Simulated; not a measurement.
# Neighbours in MgO, shell by shell

MgO in the hexagonal space group P6₃mc, a = 3.303 Å and c = 5.022 Å. The picture shows the structure after relaxing cell and atoms with PBEsol.

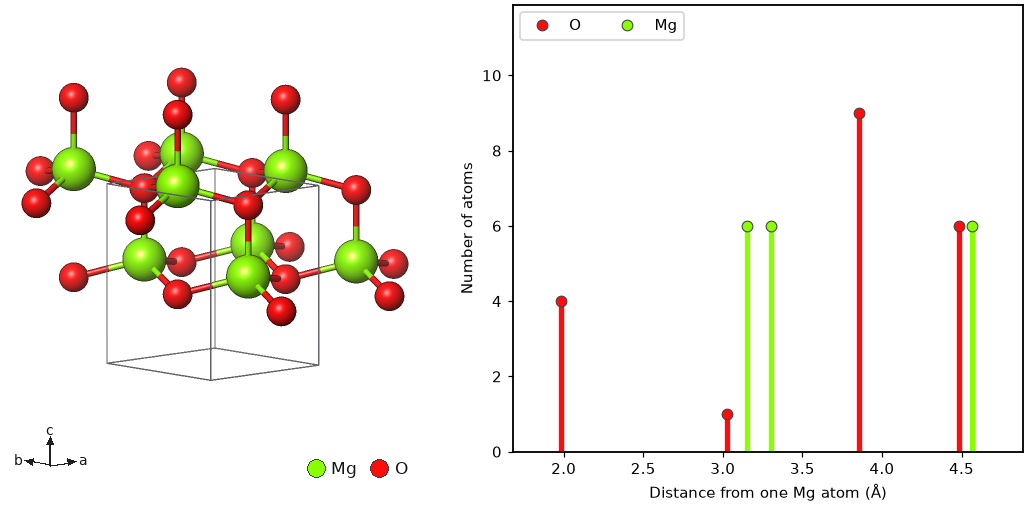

Counting outward from one Mg, the atoms come in shells: 4 O at 1.98 Å, 1 O at 3.03 Å, 6 Mg at 3.15 Å and 6 Mg at 3.30 Å. A pair distribution function has its peaks at these distances, each broadened by the atoms' motion. The nearest other Mg atoms lie 3.15 Å away, 1.59 times as far as the first shell.

| distance (Å) | element | atoms |
| --- | --- | --- |
| 1.980 | O | 4 |
| 3.029 | O | 1 |
| 3.153 | Mg | 6 |
| 3.303 | Mg | 6 |
| 3.855 | O | 9 |
| 4.481 | O | 6 |
| 4.566 | Mg | 6 |

The structure was constructed for the calculation and doesn't come from an experiment.

Measured cost: 38 s on 4 threads of Arm Neoverse V1, shared host (cell relaxation, PBEsol, MgO, 8 atoms, k-mesh 8×5×5, cutoff 420 eV).
